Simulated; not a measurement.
C$_{3}$H$_{6}$O$_{2}$Si

```xyz
12

C    -1.2060    0.3430    1.7227
C    -0.5055    0.0862    0.4298
C     0.2953    0.5351    1.3644
O     1.5458   -1.6967   -1.8120
Si    0.5194   -0.3918   -1.9909
O    -0.7364   -0.3467   -0.8329
H    -1.8575    1.2271    1.8329
H    -1.5109   -0.5006    2.3658
H     1.2586    0.8605    1.7444
H     2.1651   -1.6596   -1.0558
H     1.2498    0.9108   -1.8988
H    -0.1793   -0.6036   -3.2797
```

Theory: RKS BLYP/6-31G*.

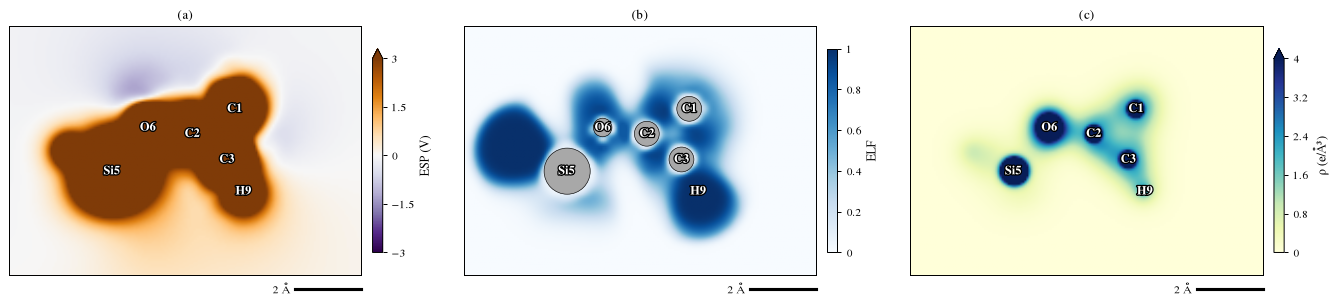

Figure 1. (a) molecular electrostatic potential; (b) ELF; (c) electron density on the plane of atoms C1, C2 and O6. Grey discs cover the atomic cores in the ELF map.

What does the map show?

The section cuts through C, Si, O and H sites.
C–C (1.31 Å): ρ at the midpoint is about 2.2 e/Å³; the ELF peaks at about 0.85 between the atoms (a short, multiple covalent bond).
C–O (1.35 Å): ρ at the midpoint is about 2.3 e/Å³, with its minimum of 1.9 e/Å³ about 0.5 Å from C; the ELF peaks at about 0.85 between the atoms; a polar covalent bond.
C–C (1.49 Å): the density is about 1.6 e/Å³ at the midpoint; the ELF peaks at about 0.85 between the atoms, as expected for a shared electron pair.
C–H (1.09 Å): ρ at the midpoint is about 1.9 e/Å³; the ELF climbs to about 1 towards the hydrogen, as it does in any bond to H (an ordinary covalent bond to hydrogen).
The ELF also peaks beside O6, away from the bonds: lone-pair regions.
In this plane, outside the dense part of the molecule, the potential is most negative (−1.3 V) near O6.

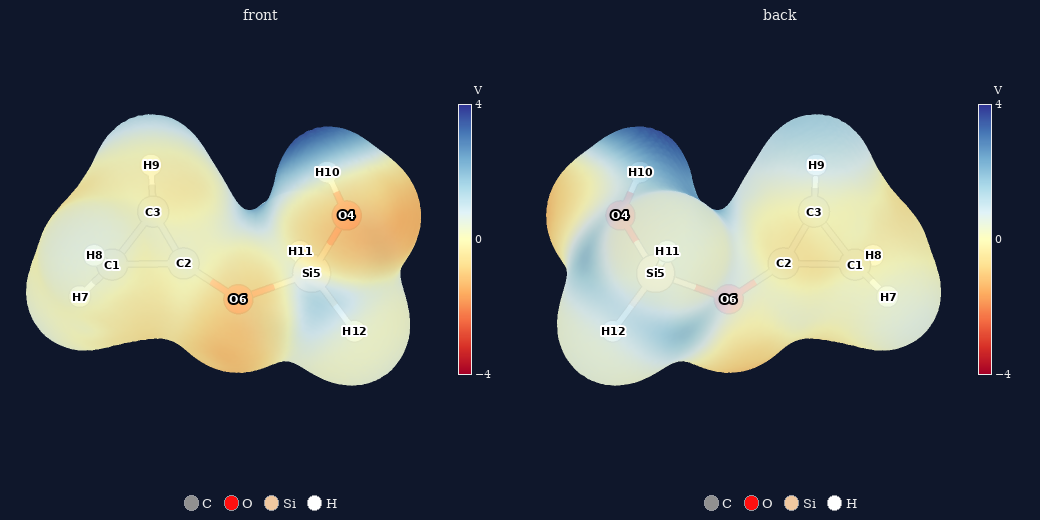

Figure 2. The molecular electrostatic potential painted on the density surface at 0.004 e/bohr³, seen from the front and from behind; the colour scale runs from red (negative) to blue (positive).

Where is the surface potential most negative and most positive?

The most negative region (about −1.4 V, or −32 kcal/mol for a unit charge) lies over O4, the most positive (about +3.5 V, or +81 kcal/mol for a unit charge) over H10. O4 is a likely acceptor of a hydrogen bond.

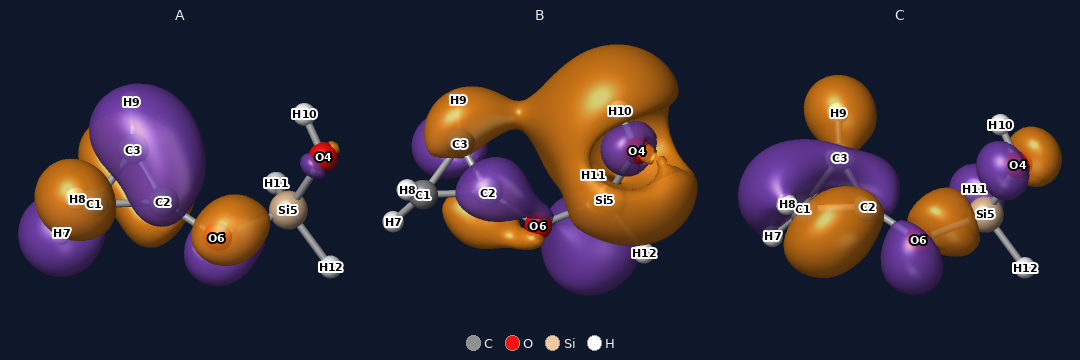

Figure 3. Three frontier orbitals at ±0.08 Å⁻³ᐟ² (orange and purple are the two phases), in no order.

Order the three orbitals by energy and name them.

C is the HOMO−1 (−6.66 eV). By Hirshfeld shares it lies mainly on C1 (about 30 %), C2 (about 20 %), O6 (about 20 %), C3 (about 10 %) and O4 (about 5 %). A is the HOMO (−5.10 eV). By Hirshfeld shares it lies mainly on C3 (about 35 %), C2 (about 20 %), O6 (about 15 %), C1 (about 10 %), H8 (about 5 %) and H7 (about 5 %). B is the LUMO (−0.31 eV). By Hirshfeld shares it lies mainly on Si5 (about 30 %), H10 (about 15 %), O4 (about 15 %), C2 (about 10 %) and C3 (about 10 %).

What is the HOMO–LUMO gap?

4.79 eV between the orbital energies.

The BLYP/6-31G* relaxation behind this (12 atoms in its input) took 35 s of wall time on 2 threads of AMD EPYC 9R45 (Zen 5), with a peak memory of 0.16 GiB. Command: `dft run input.yaml --threads 2 --pin off --max-ram 3072MiB --backend cpu --events-out ev --progress --plain --runs-dir out`. The host was shared, and the program was a development build.
